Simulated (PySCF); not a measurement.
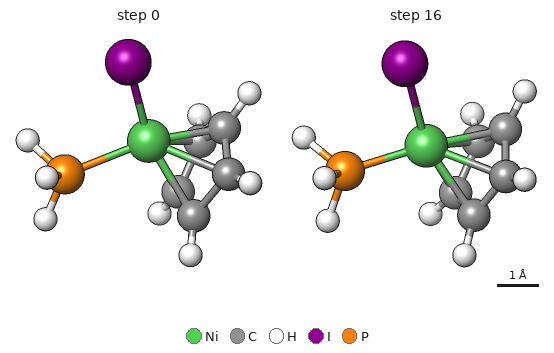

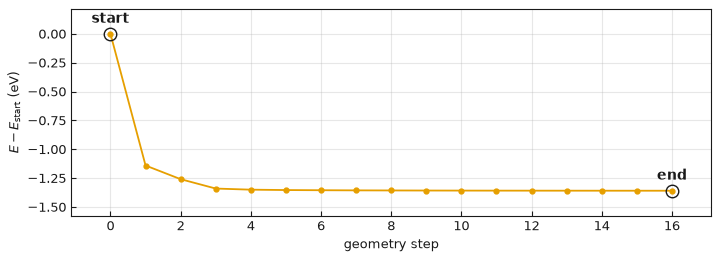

First and last geometry of a relaxation of C5H8INiP, with the history of the run. A ball-and-stick model, seen at a tilt.

The start comes from GFN2-xTB. Its atoms were then displaced at random by about 0.03 Å.

Level of theory: PySCF 2.14.0, density-fitted response routines, PBE0-D3(BJ)/def2-SVP geometry optimisation, gas phase. 

> Read the history and describe the run.

It converged. The atom that moves furthest after the best rigid fit is an H atom (0.16 Å). By element the largest moves are H 0.16 Å, Ni 0.12 Å, C 0.12 Å, P 0.12 Å, I 0.10 Å. Near-neighbour distances that change, for instance: C–C 1.540 → 1.398 Å, Ni–P 2.264 → 2.128 Å, C–Ni 1.944 → 2.065 Å, H–P 1.313 → 1.426 Å. Bond angles that change, for instance: Ni–C–H 136.4° → 124.7°, C–C–H 135.0° → 125.8°, Ni–C–H 133.2° → 124.6°. After 16 geometry steps the energy has fallen by 1.359 eV.

The PBE0-D3(BJ)/def2-SVP geometry optimisation behind this (16 atoms in its input) took 25 min (wall time) on one thread of Intel Xeon at 2.5 GHz, with a peak memory of 0.95 GiB. The host was shared with other jobs, which can slow a run.
